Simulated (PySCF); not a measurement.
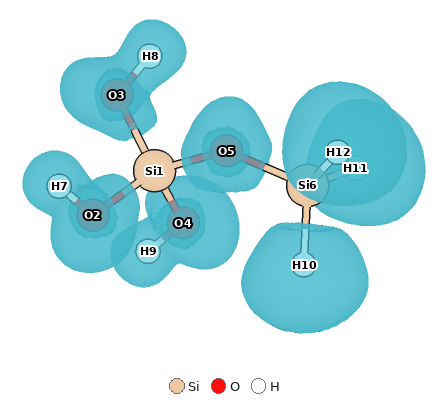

The picture shows: H$_{6}$O$_{4}$Si$_{2}$ ((OH)3Si-O-SiH3). Isosurface of the ELF at 0.75 (cyan), seen at a tilt. Only the valence region is drawn (cores and ρ < 0.01 e/Å³ removed).

Geometry: PBE0-D3(BJ)/def2-SVP.

These are results of CAM-B3LYP/def2-SVPD, SCF density, gas phase in PySCF, not measurements.

```xyz
12

Si    0.2839   -0.1054   -0.9123
O     1.8154   -0.6551   -1.1465
O    -0.6272   -0.7167   -2.1432
O     0.3495    1.5370   -0.8301
O    -0.4026   -0.5706    0.5059
Si   -0.5948    0.0624    2.0341
H     1.8833   -1.5185   -1.5640
H    -1.5665   -0.7995   -1.9555
H     0.9572    1.9732   -1.4333
H     0.6639    0.7102    2.5069
H    -1.7012    1.0638    2.0435
H    -0.9454   -1.0635    2.9457
```

> Where are the electrons localised?

At this value the surface marks out three regions around hydrogen nuclei, one region on O in which the atom's valence shell and bonds are merged and three joined regions spread over several atoms (H, O), in which their bonds and any lone pairs are merged.

Values along some short contacts:
Si–O (1.64 Å): the ELF peaks at about 0.90 between the atoms (a polar covalent bond). O–H (0.96 Å): the ELF climbs to about 1 towards the hydrogen, as it does in any bond to H (an ordinary covalent bond to hydrogen).

Run time: the TDDFT CAM-B3LYP/def2-SVPD run behind this (12 atoms in its input) took 9.2 min of wall time on one thread of Intel Xeon at 2.5 GHz, with a peak memory of 1.1 GiB. The host was shared, so the time is rough.
